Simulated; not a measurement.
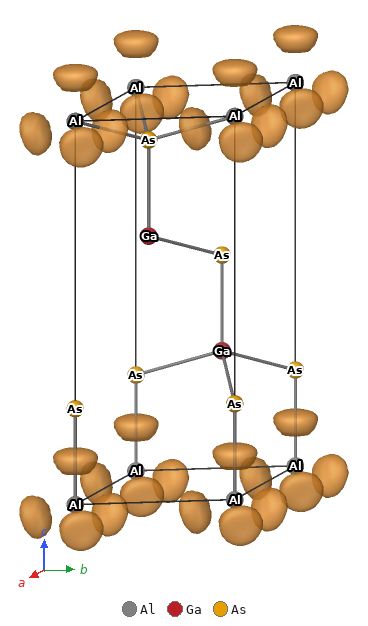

AlGa2As3. Isosurface of the ELF at 0.85 (orange), seen slightly off an axis. Core shells and regions of very low density are left out. Sticks mark near contacts.

Space group P3m1; started from the ordered alloy on zincblende lattice prototype, which need not be the ambient phase.

All numbers below come from DFT, PBE0, plane waves, PAW.

In a PAW calculation such maps are meaningful between the atoms, not at the nuclei.

```
Al Ga As
1.0
     4.01205    0.00000    0.00000
    -2.00603    3.47454    0.00000
     0.00000    0.00000    9.81134
Al Ga As
1 2 3
Direct
  0.00000 0.00000 0.99937
  0.66667 0.33333 0.66651
  0.33333 0.66667 0.33373
  0.66667 0.33333 0.91706
  0.33333 0.66667 0.58343
  0.00000 0.00000 0.24989
```

> Describe the localisation domains.

The surface consists of four regions between bonded Al–As atoms (shared pairs), counted in one cell of 6 atoms. Regions shared between cells count once.

Values along some short contacts:
Ga–As (2.45 Å): the ELF peaks at about 0.85 between the atoms: a covalent bond. Al–As (2.45 Å): the ELF peaks at about 0.95 between the atoms; a covalent bond.

Time and hardware: the PBE0 single point behind this (6 atoms in its input) took 68 s of wall time on 4 threads of Intel Xeon Platinum 8581C (Emerald Rapids), with a peak memory of 2.8 GiB. The host was shared with other jobs. The program was a development build.
